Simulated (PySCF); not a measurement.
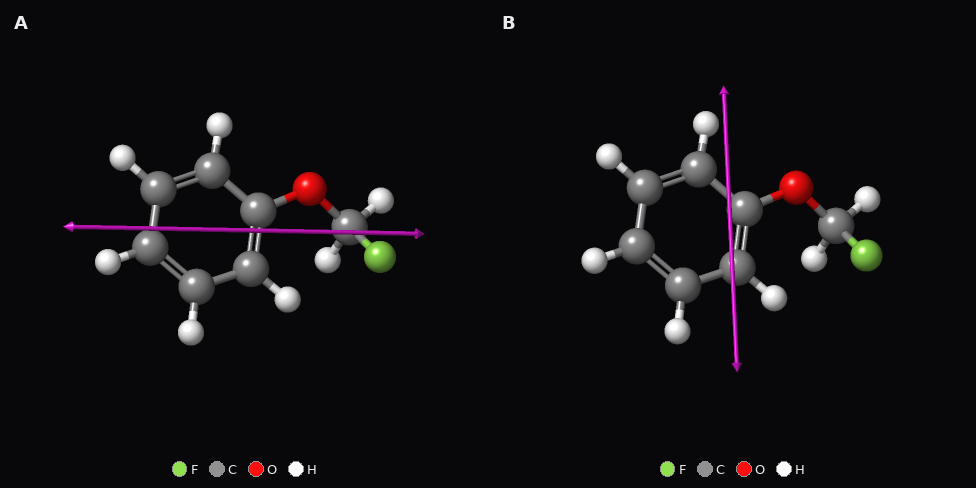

The double arrows show the directions of two transition dipoles from the ground state (lengths mean nothing). The geometry was computed by an optimisation with PBE0-D3(BJ)/def2-SVP. No frequency run is at hand to confirm it as a minimum. Properties computed with TDDFT B3LYP/def2-SVPD, vertical, gas phase, core orbitals frozen in the response (PySCF 2.14.0).

One belongs to singlet state 2 and one to singlet state 7. Which is which?

Answer. A: state 2, 5.86 eV (211 nm), oscillator strength 0.062, mainly HOMO → LUMO+1 (weight 0.71).
B: state 7, 6.99 eV (177 nm), oscillator strength 0.050, mainly HOMO−1 → LUMO+2 (weight 0.75).

Time and hardware: the TDDFT B3LYP/def2-SVPD run behind this (16 atoms in its input) took 2 min of wall time on one thread (processor not recorded).
